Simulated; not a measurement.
ZnSe: single-point calculation

System: ZnSe (4 atoms in the cell).
Method: DFT, PBE, plane waves, PAW, no spin polarisation.

The structure was built on a prototype by a generator. The geometry comes from this level: r2SCAN (a point of a series of volumes). It belongs to a series of runs on one base structure; here: volume -8%. Figures and captions count atoms from 1; the log counts them from 0 in places.

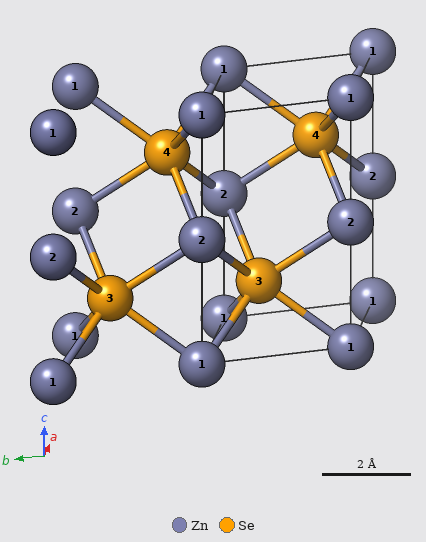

Figure 1. The structure as given in the input (ball-and-stick view of the cell of the calculation, repeated 1 × 2 × 1, seen at an oblique angle; atoms are numbered from 1 in the order of the input). Near neighbours in the crystal (not all of them lie inside the picture): Zn has 6 Se at 2.59 Å; Se has 6 Zn at 2.59 Å.

Summary

| quantity | value |
| --- | --- |
| outcome | converged |
| space group (tolerance 0.01 Å) | P6₃/mmc (194) |
| electrons treated | 56 |
| free energy | −17575.5994 eV |
| Fermi energy | 10.866 eV |
| band gap | none (metallic) |
| pressure | 10.65 GPa |
| largest force (length of the vector) | under 0.001 eV/Å |
| hardware | 2 threads of Intel Xeon @ 2.90GHz (Ice Lake), 16 GiB of memory available, shared host |
| wall time | 0.72 s (CPU time 1.3 s) |
| peak memory | 0.37 GiB |

Notes

The program warns: the cutoff is below the recommended one. The k-point mesh is coarse for a cell of this size, so the results may not be converged.

The input
```yaml
crystal:
  lattice:
    - [3.6760645777, 0.0, 0.0]
    - [-1.8380322888, 3.1835653102, 0.0]
    - [0.0, 0.0, 5.9638148986]
  atoms:
    - { symbol: Zn, position: [0.0, 0.0, 0.0] }
    - { symbol: Zn, position: [0.0, 0.0, 0.5] }
    - { symbol: Se, position: [0.3333333333, 0.6666666667, 0.25] }
    - { symbol: Se, position: [0.6666666667, 0.3333333333, 0.75] }
kpoints:
  mp_grid: { grid: [6, 6, 2] }
hamiltonian:
  xc: pbe
scf:
  occupations: { method: fermi_dirac, width: 0.02 }
  n_extra_bands: 5
output:
  forces: true
  stress: true
  eigenvalues: true
basis:
  ecutwfc: 260
```

Launched with:
```bash
dft run input.yaml --threads 2 --pin off --max-ram 2764MiB --backend cpu --events-out ev --progress --plain --runs-dir out
```

What the program printed
```
Warning: basis.ecutwfc = 260 eV is below the records' recommended 420 eV, and the density's cutoff is lower with it unless basis.ecutrho_ratio is high enough to keep the records' density cutoff: compare with a run at a higher cutoff
scf.n_extra_bands = 5 over 28 filled bands (N_el = 56.0): the run solves 33 bands
Engine: dft, x86_64-unknown-linux-gnu
Pseudopotentials: kind: paw
Pseudopotential: Zn, paw, valence charge 12, recommended cutoff 420 eV (normal), Zn.paw
Pseudopotential: Se, paw, valence charge 16, recommended cutoff 420 eV (normal), Se.paw
Functional definition: PBE
  parameter kappa = 0.804
  parameter beta = 0.06672455060314922
  exchange = pbe_x(kappa = kappa, mu = beta*pi^2/3)
  correlation = pbe_c(beta = beta)
Crystal: 4 atoms, lattice volume = 69.794 Å³
Basis set: ecut = 260 eV, 663 PW (Γ), exchange–correlation on 40×40×64 points (8 copies of the dense FFT grid, shifted against one another)
Bands: 33, of which v1, the nominal top of the filled ones, is band 28 counted from 1 (27 counted from 0)
Symmetry: 24 space group operations
Space group: P63/mmc (ITA 194), of the structure as read, at distance tolerance 4.1e-5 Å
k-points: 14 of 72
Non-local potential: Zn, projectors of the file, l = 0: 2, l = 1: 2, l = 2: 3, l = 3: 1
Non-local potential: Se, projectors of the file, l = 0: 2, l = 1: 2, l = 2: 3, l = 3: 1
PAW form: soft (Blöchl's): semilocal exchange-correlation on the pseudo side does not see the compensation charge
PAW one-centre angular grid: Zn, 590 points (default); XC on 64 Gauss nodes
PAW one-centre angular grid: Se, 590 points (default); XC on 64 Gauss nodes
Initial density: superposition of atomic densities (neutral atoms: chi_scale 0, normalization atom), corrected by the library's trained network
Initial wavefunctions: pseudopotential atomic-orbital guess
Functional: x = pbe(κ = 0.804, μ = 0.2195149727645171), c = pbe(β = 0.06672455060314922)
SCF iter   1: F=—  HF=-17575.817489 eV  |F-HF|=—  |Δ(HF+E_count)|=         —  Δρ=1.03e-2  dr2=3.66e-2  ethr=1.77e-3  ⟨swp⟩=6.0  Hψ=1765  notcnv=0
preconditioner: auto → Resta (q_TF=auto, 2.630 Å⁻¹)  ε∞=6.8  [insulator: Δε(μ)=0.908 eV  Ē_g=11.094 eV  σ=0.020 eV  W_gap=0.67  n_scr=22 (ndim 8)  ℏωp=26.7 eV  f_vac=0.009  D(μ)=1.90/eV (n_scr^D=10)  ε∞_Penn≈6.8]
SCF iter   2: F=—  HF=-17575.609363 eV  |F-HF|=—  |Δ(HF+E_count)|=   2.08e-1  Δρ=1.49e-2  dr2=8.47e-2  ethr=6.54e-5  ⟨swp⟩=2.0  Hψ=1023  notcnv=0  defer=13
SCF iter   3: F=—  HF=-17575.606961 eV  |F-HF|=—  |Δ(HF+E_count)|=   2.40e-3  Δρ=6.44e-3  dr2=1.86e-2  ethr=6.54e-5  ⟨swp⟩=2.1  Hψ=832  notcnv=0  defer=13
SCF iter   4: F=—  HF=-17575.599419 eV  |F-HF|=—  |Δ(HF+E_count)|=   7.54e-3  Δρ=8.29e-4  dr2=5.21e-4  ethr=3.33e-5  ⟨swp⟩=2.1  Hψ=524  notcnv=0  defer=13
SCF iter   5: F=—  HF=-17575.599168 eV  |F-HF|=—  |Δ(HF+E_count)|=   2.51e-4  Δρ=4.76e-4  dr2=7.09e-5  ethr=9.30e-7  ⟨swp⟩=2.0  Hψ=842  notcnv=0  defer=13
SCF iter   6: F=—  HF=-17575.599408 eV  |F-HF|=—  |Δ(HF+E_count)|=   2.40e-4  Δρ=1.41e-4  dr2=8.56e-6  ethr=1.27e-7  ⟨swp⟩=2.0  Hψ=691  notcnv=0  defer=13
SCF iter   7: F=—  HF=-17575.599412 eV  |F-HF|=—  |Δ(HF+E_count)|=   3.38e-6  Δρ=2.68e-5  dr2=4.90e-7  ethr=1.53e-8  ⟨swp⟩=2.0  Hψ=701  notcnv=0  defer=13
SCF iter   8: F=-17575.599412 eV  HF=-17575.599412 eV  |F-HF|=6.16e-9  |Δ(HF+E_count)|=   1.67e-7  Δρ=3.71e-6  dr2=9.01e-9  ethr=1.79e-10  ⟨swp⟩=7.1  Hψ=1798  notcnv=0
the search or the solves at the SCF's close seem to have found levels that the self-consistency loop had missed (the run counts 1). By its estimate they hold under 1e-12 electrons; where the run keeps them, the occupations were computed again with them
SCF 1 converged in 8 iterations: F = -17575.599412 eV  dr2 = 9.01e-9
  greatest PAW one-centre occupation: 0.999 electrons in one spin orbital (limit 2), on the Se atom at site 3 (counted from 0), in its partial waves of l = 2
```

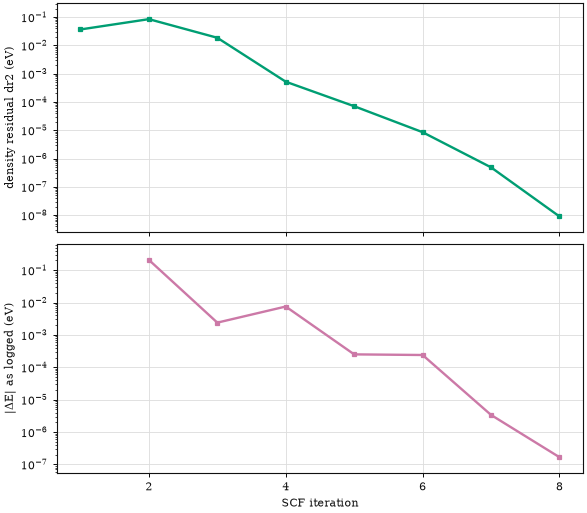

Figure 2. Convergence of the self-consistent field: density residual dr2 and size of the energy change against the SCF iteration. The residual comes down, with one marked jump up, by a factor of about 2.5, at step 2.

```
SCF converged after 8 iterations
Free energy (F): -17575.599412 eV
Harris-Foulkes:  -17575.599412 eV  (|F-HF|=6.16e-9)
Internal energy: -17575.597209 eV  (E = F + TS)
E sigma→0 (E₀):  -17575.598311 eV
Entropy (-TS):   -0.002202 eV (-0.551 meV/atom)
Fermi energy:    10.865536 eV
--- Per-component energies (eV) ---
  E_band       = -586.862856
  E_kinetic    = 506.865863
  E_local      = -7431.873580  (includes V_loc(G=0)·N_el)
  E_nonlocal   = 77.923525
  E_hartree    = 3500.598559
  E_xc         = -484.594121
  E_vxc        = -302.823169  (∫ρ·V_xc dr)
  E_paw        = -7516.532978  (= ΣΔE_a)
  E_vpaw       = -438.076511  (= ΣTr[D̂ρ^β])
  E_aug_tail   = -0.074074  (compensation charges beyond the density's cutoff)
  E_ewald      = -6227.910404
  E_smearing   = -0.002202  (= −TS)
  E_closure    = 0.000000  (closes the sum)
  Σ components = -17575.599412   (vs F -17575.599412, Δ=0.00e0)
--- Forces (eV/Å), atoms counted from 1 ---
  atom   1  Zn     0.00000000    -0.00000000     0.00000000
  atom   2  Zn    -0.00000000     0.00000000     0.00000000
  atom   3  Se     0.00000000     0.00000000    -0.00000000
  atom   4  Se    -0.00000000    -0.00000000     0.00000000
  max |Σ_I F_I| component: 9.25e-18 eV/Å
--- Stress (GPa, compression-positive) ---
       10.144554      -0.000000      -0.000000
       -0.000000      10.144554      -0.000000
       -0.000000      -0.000000      11.650377
  P = ⅓ Tr σ = 10.6465 GPa (106.465 kbar)
--- Band table (eV; the first three rows and the last of 14) ---
  k-point 0: bands = ["-36.9738", "-36.9716", "-36.9716", "-36.9648", "-36.9648", "-36.9641", "-36.9641", "-36.9623", "-36.9623", "-36.9620", "-3.7640", "-2.0640", "2.9098", "3.1044", "3.1044", "3.1743", "3.4208", "3.4208", "3.4358", "3.4358", "3.6132", "3.6132", "4.7622", "10.1098", "10.1098", "10.3673", "10.6522", "10.6522", "11.8872", "13.9066", "16.9978", "16.9978", "18.7882"]
  k-point 1: bands = ["-36.9719", "-36.9719", "-36.9632", "-36.9632", "-36.9632", "-36.9632", "-36.9609", "-36.9609", "-36.9609", "-36.9609", "-3.0691", "-3.0691", "3.2783", "3.2783", "3.2843", "3.2843", "3.2843", "3.2843", "3.5071", "3.5071", "3.5071", "3.5071", "6.6248", "6.6248", "10.4358", "10.4358", "10.4358", "10.4358", "14.0437", "14.0437", "17.0403", "17.0403", "17.0403"]
  k-point 2: bands = ["-36.9759", "-36.9716", "-36.9700", "-36.9654", "-36.9653", "-36.9651", "-36.9629", "-36.9604", "-36.9584", "-36.9583", "-3.4786", "-1.9672", "3.1162", "3.1172", "3.1826", "3.2200", "3.3778", "3.3962", "3.4476", "3.4678", "3.5977", "3.6002", "4.9190", "7.7558", "9.1454", "9.3066", "10.3951", "10.8513", "13.8120", "15.0338", "15.5572", "16.7223", "17.5629"]
  k-point 13: bands = ["-36.9734", "-36.9734", "-36.9663", "-36.9663", "-36.9648", "-36.9648", "-36.9636", "-36.9636", "-36.9619", "-36.9619", "-1.8312", "-1.8312", "3.1550", "3.1550", "3.3524", "3.3524", "3.3814", "3.3814", "3.5145", "3.5145", "3.8287", "3.8287", "5.1273", "5.1273", "6.1515", "6.1515", "10.3898", "10.3898", "14.1347", "14.1347", "14.8132", "14.8132", "18.7039"]
```
